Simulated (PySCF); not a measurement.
## EPR calculation of CH$_{8}$Ge$_{2}$O$_{2}$P

The run: EPR calculation of CH$_{8}$Ge$_{2}$O$_{2}$P, multiplicity 2. Method and program: UKS B3LYP, def2-TZVP-core on Ge, pcH-1 on C H O P, non-relativistic, mean-field spin-orbit, GIAO (PySCF 2.14.0).

It belongs to a series of runs on one base structure; here: H removed from Ge.

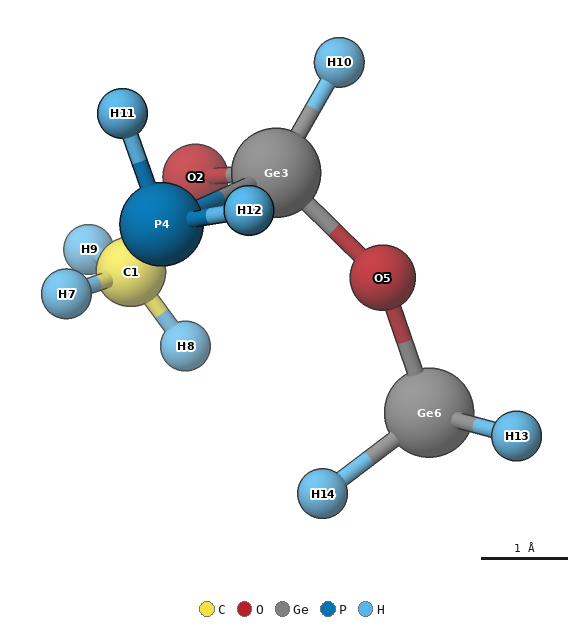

Fig. 1: The input geometry (ball-and-stick view, seen at a tilt; atoms are numbered from 1 in the order of the input). Sticks mark near contacts. Bond lengths as drawn: C–H 1.09 to 1.10 Å, C–O 1.41 Å, Ge–H 1.52 to 1.62 Å, Ge–O 1.76 to 1.77 Å, Ge–P 2.32 Å and H–P 1.39 Å.

## Key numbers

| quantity | value |
| --- | --- |
| outcome | converged |
| total energy | −4688.882690 hartree |
| ⟨S²⟩ | 0.753 |
| isotropic g | 2.0058 |
| hardware | 1 CPU thread, shared host |
| wall time | 7.4 min |
| peak memory | 1.5 GiB |

## Input
```
{"job": {"kind": "epr", "basis": "pcH-1"}, "charge": 0, "multiplicity": 2}
C     -1.442572    -1.533794     0.378764
O     -1.376033    -0.735268    -0.778155
Ge    -0.302290     0.661149    -0.939548
P     -0.601968     2.077595     0.868615
O      1.365878     0.113991    -0.831040
Ge     2.565812    -0.993605    -0.171401
H     -1.716921    -0.943831     1.259312
H     -0.480225    -2.023540     0.573035
H     -2.202728    -2.297566     0.207571
H     -0.508698     0.927047    -2.416852
H     -1.658637     2.745736     0.254961
H      0.334623     2.990509     0.400661
H      3.817655     0.010580    -0.235523
H      2.205426    -0.999476     1.407433
```

The first line tells a small driver script what to run in PySCF; the rest is the geometry in Å.

Run as:
```bash
OMP_NUM_THREADS=1 python <driver script> task.json out
```

## What the program printed
```
UKS, coarse grid
  cycle   1  E = -4688.52456278  |g| = 2.04e+00
  cycle   2  E = -4686.96509351  |g| = 2.35e+00
  cycle   3  E = -4688.44274322  |g| = 1.10e+00
  cycle   4  E = -4688.86791645  |g| = 2.68e-01
  cycle   5  E = -4688.87516502  |g| = 1.48e-01
  cycle   6  E = -4688.88125625  |g| = 6.38e-02
  cycle   7  E = -4688.88259231  |g| = 7.45e-03
  cycle   8  E = -4688.88261834  |g| = 2.08e-03
  cycle   9  E = -4688.88261986  |g| = 9.88e-04
UKS, final grid
  cycle   1  E = -4688.88268969  |g| = 1.05e-03
  cycle   2  E = -4688.88268929  |g| = 1.48e-03
  cycle   3  E = -4688.88269020  |g| = 2.91e-04
  cycle   4  E = -4688.88269023  |g| = 7.17e-05
  cycle   5  E = -4688.88269023  |g| = 4.92e-05
  cycle   6  E = -4688.88269023  |g| = 1.53e-05
E = -4688.88269023 Eh   <S^2> = 0.7527 (exact 0.7500)
g shifts (ppm)      1          2          3
  rmc          -172       -172       -172
  gc             19        -11         18
  oz_so       -4106        156      14922
  total       -4260        -26      14768
hyperfine (MHz)  atom isotope    a_iso     a_fc   dipolar eigenvalues
    0   13C       0.00       0.00     -0.29     -0.26      0.55
    1   17O      -0.12      -0.11     -0.37      0.14      0.23
    2  73Ge       2.30       2.31     -0.49      0.16      0.33
    3   31P      -1.41      -1.41     -5.13     -4.42      9.55
    4   17O     -23.93     -22.97    -44.99     21.99     23.00
    5  73Ge    -295.34    -298.01    -52.57     25.11     27.46
    6    1H       0.06       0.05     -0.71     -0.67      1.37
    7    1H       0.14       0.14     -1.69     -1.57      3.26
    8    1H       0.12       0.11     -0.62     -0.54      1.16
    9    1H      -2.80      -2.80     -1.25     -1.04      2.29
   10    1H      -0.37      -0.38     -0.70     -0.22      0.93
   11    1H       0.17       0.17     -0.85     -0.55      1.40
   12    1H     213.36     213.32     -4.54     -1.14      5.67
   13    1H     211.66     211.62     -4.53     -0.83      5.37
```

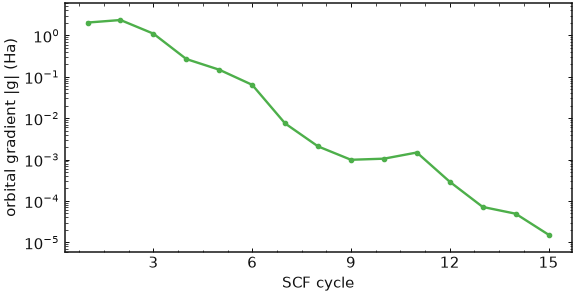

Fig. 2: Convergence of the self-consistent field: orbital gradient |g| against the SCF cycle. All cycles printed in the log are drawn one after another.

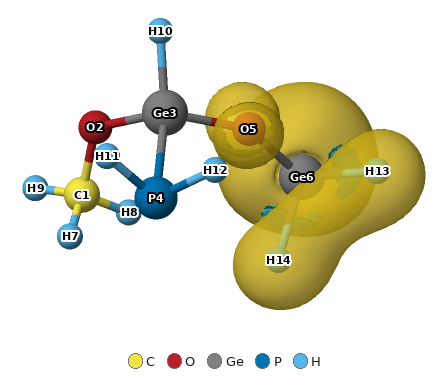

Fig. 3: Isosurfaces of the spin density at +0.01 (yellow) and −0.01 e/Å³ (cyan), seen from the side. The unpaired spin (1 electron) lies mostly on Ge6 (about 0.7), O5 (about 0.1), H14 (about 0.1) and H13 (about 0.1), in electrons by Hirshfeld's partition.

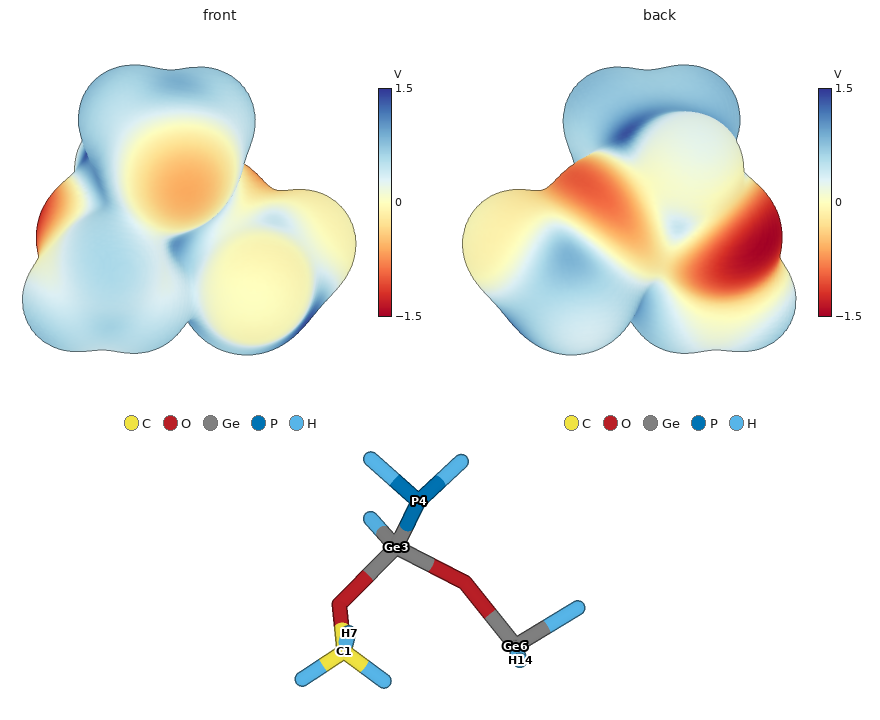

Fig. 4: The electrostatic potential painted on the density surface at 0.002 e/bohr³, seen at a tilt and from behind; red is negative and blue positive. The bare structure is drawn below in the same view. A positive charge is drawn to the negative regions and a negative charge to the positive ones.

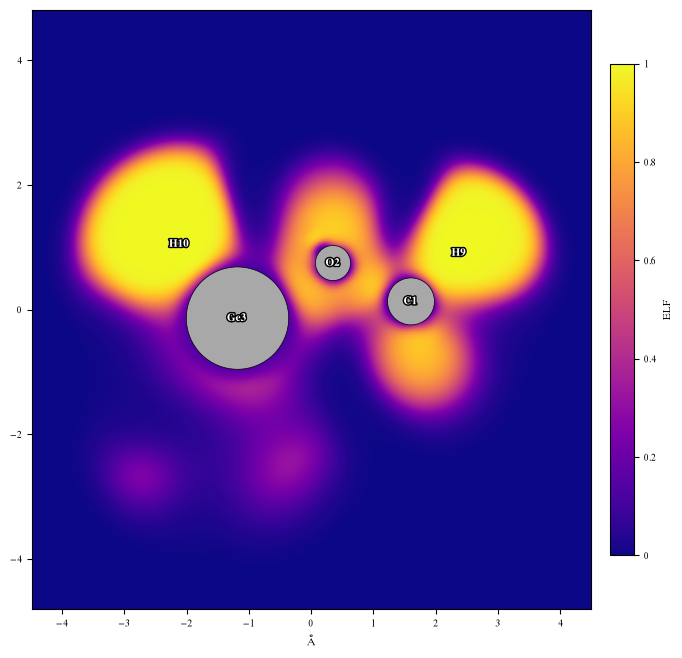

Fig. 5: Electron localisation function on the plane of atoms O2, Ge3 and H10. Grey discs, where drawn, cover atomic cores. The section cuts through C, O, Ge and H sites. Ge–O (1.77 Å): the ELF peaks at about 0.85 in the valence shell of O, 0.6 Å from its nucleus, and is about 0.35 at the midpoint. C–H (1.09 Å): the ELF climbs to about 1 towards the hydrogen, as it does in any bond to H (a covalent bond by its length). Ge–H (1.52 Å): the ELF climbs to about 1 towards the hydrogen.

Hardware used: one thread of Arm Neoverse V1. The machine was shared with other jobs.
